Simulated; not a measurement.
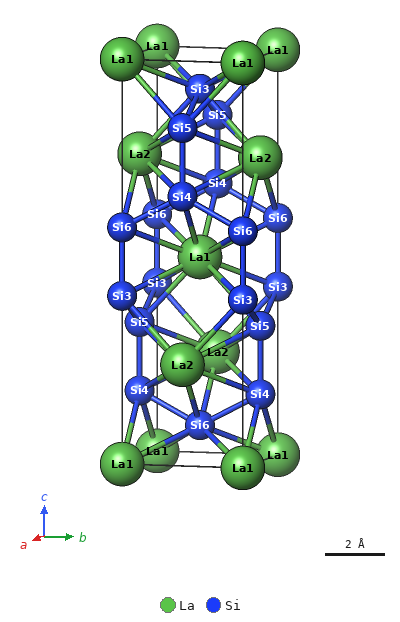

Fig. 1: The structure (ball-and-stick view of the cell 2 times as large as that of the calculation, set on its symmetry axes, seen slightly off an axis; atoms are numbered from 1 in the order of the input). An atom can appear more than once, as a periodic image. Near neighbours in the periodic cell (some may lie outside the picture): La has 12 Si at 3.13 to 3.24 Å; Si has 6 La at 3.13 to 3.24 Å and 3 Si at 2.34 to 2.41 Å.

**Run report: LaSi2, single-point calculation**

- system: LaSi2 (6 atoms in the cell)
- method: DFT, PBE, plane waves, PAW, no spin polarisation

The structure was built on a prototype by a generator; it need not be a known phase. Figures and captions count atoms from 1; the log counts them from 0 in places.

The program's output:
```
basis.fft_grid_basis auto: the FFT boxes are laid along the combinations [[1, -1, 0], [0, 1, 0], [1, 0, 1]] of the cell's own vectors, 6.037, 7.544 and 4.269 Å long. The dense box has 45×54×30 points. Along the cell's own vectors, as sized, it would have 54×54×54, 2.16 times as many. Of the 16 symmetry operations that the crystal satisfies within crystal.symmetry.tolerance (time reversal apart; of a slab, those that keep its plane) the dense box along the cell's own vectors carries 16, and the one as laid loses 14 of those. basis.fft_grid_basis: typed keeps the cell's own vectors: state it where this run's energies or levels are differenced outside the engine with another run's, or held beside a run that keeps those vectors. Those combinations have planes normal to reciprocal vector 3, as the cell's own vectors have. Each planar average written beside output.write_density, output.write_potential has a row for each plane of the box: 30. The volumetric files lie along those combinations, not along the cell's own vectors: a cube or XSF file states them, and fields.json those of NumPy files.
Engine: dft, aarch64-unknown-linux-gnu
Pseudopotentials: kind: paw
Pseudopotential: La, paw, valence charge 11, recommended cutoff 420 eV (normal), La.paw
Pseudopotential: Si, paw, valence charge 4, recommended cutoff 420 eV (normal), Si.paw
Functional definition: PBE
  parameter kappa = 0.804
  parameter beta = 0.06672455060314922
  exchange = pbe_x(kappa = kappa, mu = beta*pi^2/3)
  correlation = pbe_c(beta = beta)
Crystal: 6 atoms, lattice volume = 125.998 Å³
Basis set: ecut = 420 eV, 2463 PW (Γ), FFT grids on a1−a2, a2, a1+a3, exchange–correlation on 90×108×60 points (8 copies of the dense FFT grid, shifted against one another)
Bands: 25, of which v1, the nominal top of the filled ones, is band 19 counted from 1 (18 counted from 0)
Symmetry: 16 space group operations
Space group: I41/amd (ITA 141), of the structure as read, at distance tolerance 5.0e-5 Å
k-points: 163 of 1728
Non-local potential: La, projectors of the file, l = 0: 3, l = 1: 2, l = 2: 2, l = 3: 3
Non-local potential: Si, projectors of the file, l = 0: 2, l = 1: 2, l = 2: 2
PAW form: soft (Blöchl's): semilocal exchange-correlation on the pseudo side does not see the compensation charge
PAW one-centre angular grid: La, 590 points (default); XC on 64 Gauss nodes
PAW one-centre angular grid: Si, 110 points (default); XC on 64 Gauss nodes
Initial density: superposition of atomic densities (neutral atoms: chi_scale 0, normalization atom), corrected by the library's trained network
Initial wavefunctions: pseudopotential atomic-orbital guess
Functional: x = pbe(κ = 0.804, μ = 0.2195149727645171), c = pbe(β = 0.06672455060314922)
SCF iter   1: F=—  HF=-15047.379900 eV  |F-HF|=—  |Δ(HF+E_count)|=         —  Δρ=1.82e-3  dr2=3.08e-3  ethr=1.77e-3  ⟨swp⟩=7.0  Hψ=23152  notcnv=0
preconditioner: auto → Kerker (q_TF=auto, 2.234 Å⁻¹)  [metal: Δε(μ)=0.008 eV  Ē_g=10.025 eV  σ=0.050 eV  W_gap=0.09  n_scr=24 (ndim 8)  ℏωp=19.3 eV  f_vac=0.000  D(μ)=2.82/eV (n_scr^D=20)]
SCF iter   2: F=—  HF=-15047.379090 eV  |F-HF|=—  |Δ(HF+E_count)|=   8.10e-4  Δρ=1.05e-3  dr2=9.04e-4  ethr=8.11e-6  ⟨swp⟩=2.1  Hψ=8297  notcnv=0  defer=6
SCF iter   3: F=—  HF=-15047.379297 eV  |F-HF|=—  |Δ(HF+E_count)|=   2.07e-4  Δρ=2.01e-4  dr2=6.52e-5  ethr=2.38e-6  ⟨swp⟩=2.7  Hψ=6976  notcnv=0  defer=6
SCF iter   4: F=—  HF=-15047.379341 eV  |F-HF|=—  |Δ(HF+E_count)|=   4.41e-5  Δρ=7.34e-5  dr2=8.28e-6  ethr=1.72e-7  ⟨swp⟩=2.7  Hψ=5682  notcnv=0  defer=6
SCF iter   5: F=—  HF=-15047.379341 eV  |F-HF|=—  |Δ(HF+E_count)|=   1.40e-7  Δρ=1.23e-5  dr2=1.87e-7  ethr=2.18e-8  ⟨swp⟩=2.5  Hψ=6340  notcnv=0  defer=6
SCF iter   6: F=-15047.379341 eV  HF=-15047.379341 eV  |F-HF|=3.37e-10  |Δ(HF+E_count)|=   3.90e-8  Δρ=2.32e-6  dr2=7.23e-9  ethr=2.63e-10  ⟨swp⟩=15.0  Hψ=31423  notcnv=0
SCF 1 converged in 6 iterations: F = -15047.379341 eV  dr2 = 7.23e-9
  greatest PAW one-centre occupation: 0.971 electrons in one spin orbital (limit 2), on the La atom at site 1 (counted from 0), in its partial waves of l = 0
SCF converged after 6 iterations
Free energy (F): -15047.379341 eV
Harris-Foulkes:  -15047.379341 eV  (|F-HF|=3.37e-10)
Internal energy: -15047.375814 eV  (E = F + TS)
E sigma→0 (E₀):  -15047.377577 eV
Entropy (-TS):   -0.003527 eV (-0.588 meV/atom)
Fermi energy:    11.329504 eV
--- Per-component energies (eV) ---
  E_band       = 5.247671
  E_kinetic    = 552.586175
  E_local      = -645.434668  (includes V_loc(G=0)·N_el)
  E_nonlocal   = 294.786039
  E_hartree    = 214.397112
  E_xc         = -503.916229
  E_vxc        = -488.270988  (∫ρ·V_xc dr)
  E_paw        = -12884.209292  (= ΣΔE_a)
  E_vpaw       = -137.214127  (= ΣTr[D̂ρ^β])
  E_aug_tail   = 0.000024  (compensation charges beyond the density's cutoff)
  E_ewald      = -2075.584976
  E_smearing   = -0.003527  (= −TS)
  E_closure    = -0.000000  (closes the sum)
  Σ components = -15047.379341   (vs F -15047.379341, Δ=0.00e0)
--- Forces (eV/Å), atoms counted from 1 ---
  atom   1  La     0.00000000     0.00000000     0.00000000
  atom   2  La     0.00000000    -0.00000000     0.00000000
  atom   3  Si     0.00000000    -0.00000000    -0.02646229
  atom   4  Si     0.00000000     0.00000000    -0.02646229
  atom   5  Si     0.00000000     0.00000000     0.02646229
  atom   6  Si     0.00000000     0.00000000     0.02646229
  max |Σ_I F_I| component: 1.39e-17 eV/Å
--- Stress (GPa, compression-positive) ---
        2.895043       0.000000      -0.000000
        0.000000       2.895043       0.000000
        0.000000       0.000000       3.018118
  P = ⅓ Tr σ = 2.9361 GPa (29.361 kbar)
--- Band table (eV; the first three rows and the last of 163) ---
  k-point 0: bands = ["-21.1020", "-21.0427", "-5.3917", "-4.8307", "-4.8307", "-4.8102", "-4.8102", "-4.6507", "-0.1034", "2.6404", "3.0415", "7.7225", "7.7225", "8.5693", "8.5697", "9.0056", "9.0056", "10.4027", "10.5380", "11.3577", "12.0346", "12.5166", "12.5166", "12.6389", "12.6389"]
  k-point 1: bands = ["-21.0985", "-21.0415", "-5.3672", "-4.8625", "-4.8607", "-4.8558", "-4.8317", "-4.6454", "0.0525", "2.6315", "3.1178", "7.2588", "7.2664", "8.4800", "8.7679", "9.1119", "9.2159", "10.6146", "10.7758", "11.2549", "11.8319", "11.8530", "12.4416", "12.7250", "12.7709"]
  k-point 2: bands = ["-21.0890", "-21.0383", "-5.3010", "-4.9749", "-4.9387", "-4.9170", "-4.8877", "-4.6428", "0.4462", "2.6359", "3.1998", "6.6248", "6.6514", "7.9322", "8.5869", "9.3178", "10.3110", "10.3993", "10.9479", "11.1343", "11.3773", "11.5747", "12.3114", "13.0515", "13.2022"]
  k-point 162: bands = ["-21.0725", "-21.0725", "-5.0523", "-5.0523", "-4.9005", "-4.9005", "-4.7380", "-4.7380", "0.7972", "0.7972", "5.6603", "5.6603", "7.7641", "7.7641", "8.9138", "8.9138", "8.9985", "8.9985", "11.6070", "11.6070", "12.3542", "12.3542", "13.0348", "13.0348", "13.2828"]
```

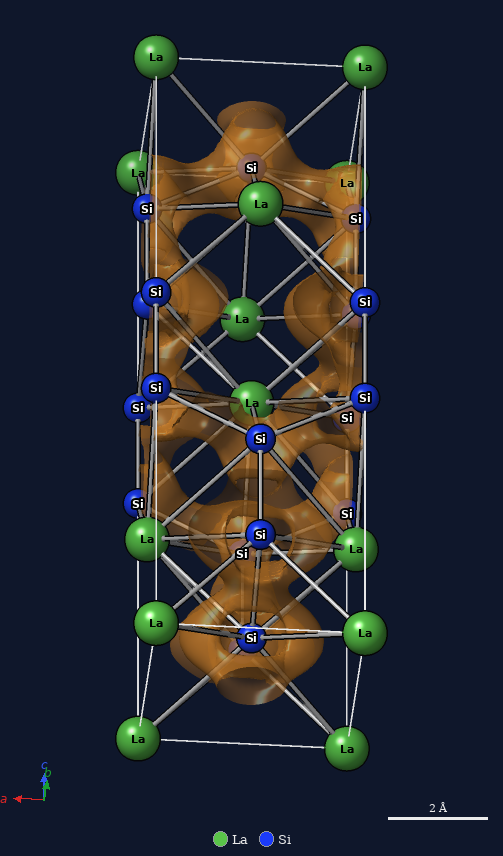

Fig. 2: Isosurface of the electron localisation function at 0.7 (orange), seen at an oblique angle. Only the valence region is drawn (cores and ρ < 0.01 e/Å³ removed). Sticks mark near contacts. The outline is the cell set on symmetry axes. The ELF exceeds this value in one network that runs through the whole crystal, counted in one cell of 12 atoms. Along the contacts the grid gives the following. Si–Si (2.34 Å): the ELF peaks at about 0.85 between the atoms, which marks a covalent bond. La–Si (3.13 Å): the ELF peaks at about 0.75 in the valence shell of Si, 0.9 Å from its nucleus, and drops to about 0.15 between the two atoms (no shared pair; the contact is polar). The fields are those of the smooth PAW valence density.

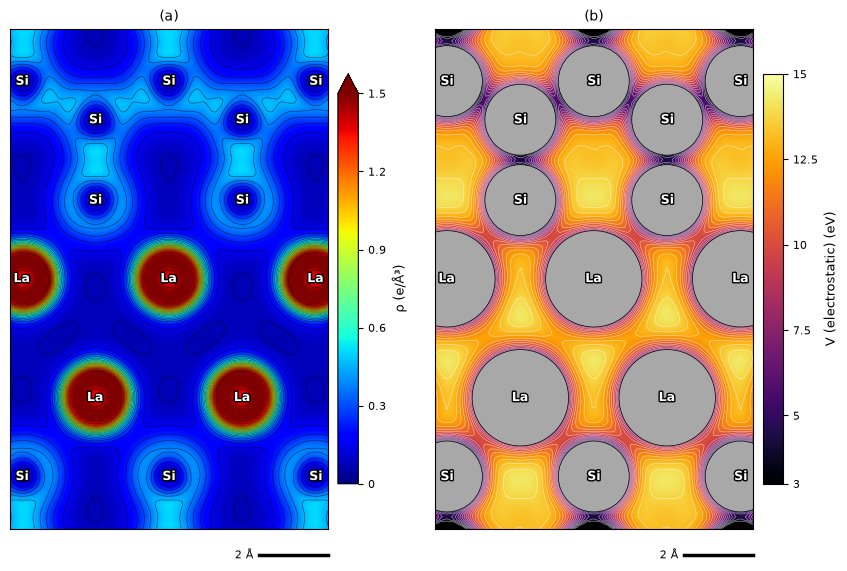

Fig. 3: (a) valence pseudo-density; (b) electrostatic potential energy of an electron on the (010) plane of the conventional cell. Grey discs, where drawn, cover atomic cores. Atoms in the plane: La and Si. Si–Si (2.34 Å): ρ is about 0.5 e/Å³ halfway, a local maximum along the line. La–Si (3.13 Å): the density is about 0.19 e/Å³ at the midpoint. Si–Si (2.41 Å): ρ at the midpoint is about 0.45 e/Å³, a local maximum along the line. Away from the nuclei the density in this plane falls to 0.07 e/Å³ at its lowest. Outside the cores the potential energy rises away from the atoms and is highest about 2.1 Å from the nearest atoms; outside the discs it spans about 11 eV, and its zero is arbitrary.

This output came from the following input.

Input:
```yaml
crystal:
  lattice:
    - [-2.134453102858, 2.134453102858, 6.913994777021]
    - [2.134453102858, -2.134453102858, 6.913994777021]
    - [2.134453102858, 2.134453102858, -6.913994777021]
  atoms:
    - { symbol: La, position: [4.487416345086e-20, 4.487416345086e-20, 1.768328884239e-35] }
    - { symbol: La, position: [0.75, 0.25, 0.5] }
    - { symbol: Si, position: [0.4154563618466, 0.4154563618466, -6.721610915383e-34] }
    - { symbol: Si, position: [0.1654563618466, 0.6654563618466, 0.5] }
    - { symbol: Si, position: [0.3345436381534, 0.8345436381534, 0.5] }
    - { symbol: Si, position: [0.5845436381534, 0.5845436381534, -1.038618208618e-33] }
basis:
  ecutwfc: 420
  ecutrho_ratio: 4
kpoints:
  mp_grid: { grid: [12, 12, 12] }
hamiltonian:
  xc: pbe
scf:
  occupations: { method: gaussian, width: 0.05 }
output:
  forces: true
  stress: true
  write_density: true
  write_potential: true
  elf: true
  volumetric_format: npy
```

Command:
```bash
dft run input.yaml --threads 8 --pin off --max-ram 12288MiB --backend cpu --events-out ev --progress --plain --runs-dir out
```

Key numbers:

- outcome: converged
- space group (tolerance 0.01 Å): I4₁/amd (141)
- electrons treated: 38
- free energy: −15047.3793 eV
- Fermi energy: 11.330 eV
- pressure: 2.94 GPa
- largest force (length of the vector): 0.026 eV/Å
- hardware: 8 threads of Arm Neoverse V2, 24 GiB of memory available, shared host
- wall time: 5.3 s (CPU time 40 s)
- peak memory: 0.84 GiB

Remarks:

Settings chosen away from the usual ones: kpoints.mp_grid.grid = [12, 12, 12].
